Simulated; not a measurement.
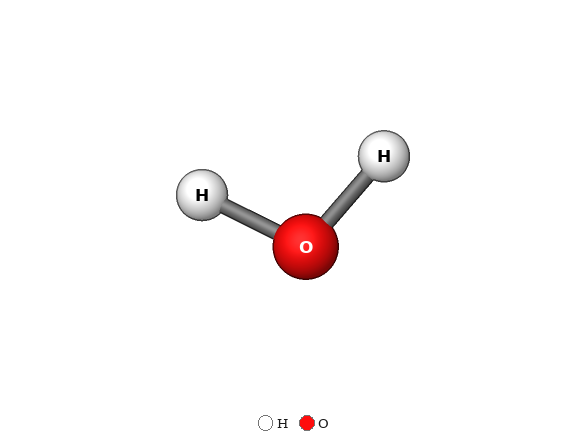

The geometry was computed by an optimisation with PBE0-D4/def2-TZVP. Method: RKS PBE0-D4/def2-TZVPP.

Predict the main results.

The species is H2O.
- HOMO energy (Kohn–Sham orbital): −8.90 eV
- LUMO energy (Kohn–Sham orbital): 0.85 eV
- HOMO–LUMO gap: 9.75 eV

Run time: the PBE0-D4/def2-TZVPP run behind this (3 atoms in its input) took 0.31 s of wall time on 4 threads of Intel Xeon at 2.5 GHz. The host was shared with other jobs. The program was a development build.
